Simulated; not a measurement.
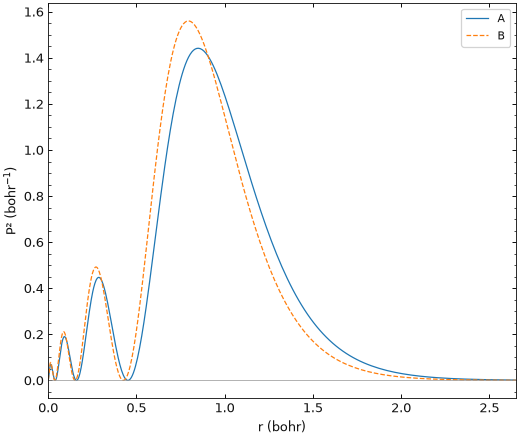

Two nuclei with the same 46 electrons, [Kr] 4d10, were computed: Cd²⁺; Pd. Theory: scalar-relativistic Kohn-Sham, LDA (Slater exchange, VWN5 correlation), spin-polarised, spherical densities, finite nucleus (computed with the in-house radial solver).

The plot shows P² of the 4s up orbital in both runs (large components where relativistic).

### Which curve belongs to which run?

A is Pd (⟨r⟩ = 0.946 bohr, eigenvalue −85.4 eV); B is Cd²⁺ (⟨r⟩ = 0.879 bohr, eigenvalue −124.9 eV). The larger nuclear charge pulls the orbital in.

Timing: of two timed runs behind this, the shorter took 6 s of wall time and the longer 8.5 s, on one thread (processor not recorded).
